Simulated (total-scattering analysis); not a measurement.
# Liquid B₂O₃: neighbours and angles

70 atoms of liquid B₂O₃ at 2250 K were simulated by ab initio molecular dynamics, DFT, PBE, plane waves, PAW, Nose-Hoover chain, no spin, fixed volume, run in the unnamed code. The density is 1.55 g/cm³, the mean pressure −2.0 GPa. All curves are averages over 0.8 ps. Such a short run of a small cell gives bond lengths well, but not slow rearrangements or the number of rare bonds. It starts from the last frame of a classical run.

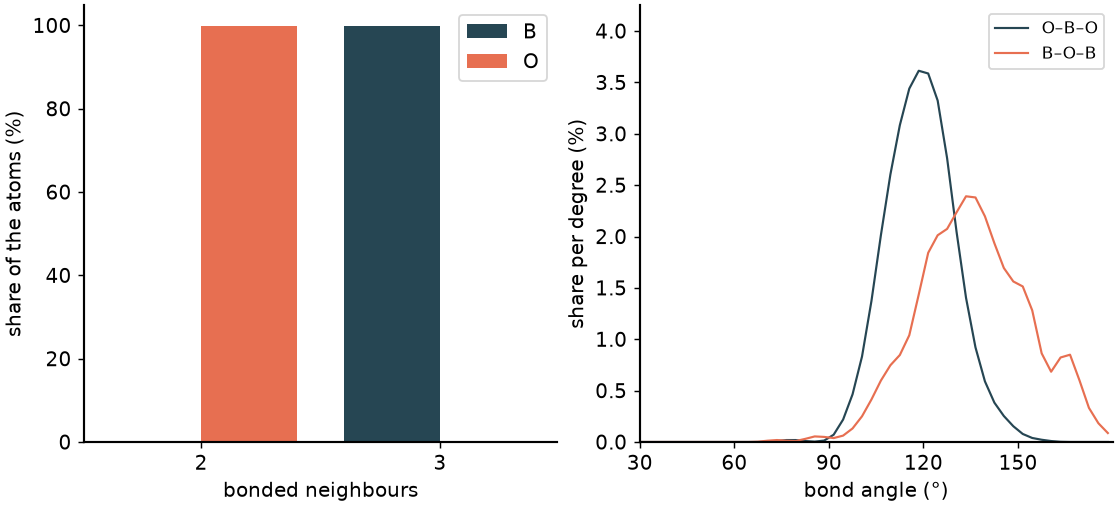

Two atoms count as bonded up to 1.96 Å for B–O, the first minimum of their pair function; no other pairs are counted. Nearly all B atoms have three neighbours. Nearly all O atoms have two neighbours. The O–B–O angle is most often about 119°, near the 120° in a flat triangle. Four in five B–O–B angles lie between 113° and 159°.

Measured cost: 78 min on 4 threads of Arm Neoverse V1, shared host (unnamed code, dynamics of 1032 steps, PBE, B2O3, 70 atoms, k-mesh 1×1×1, cutoff 420 eV).
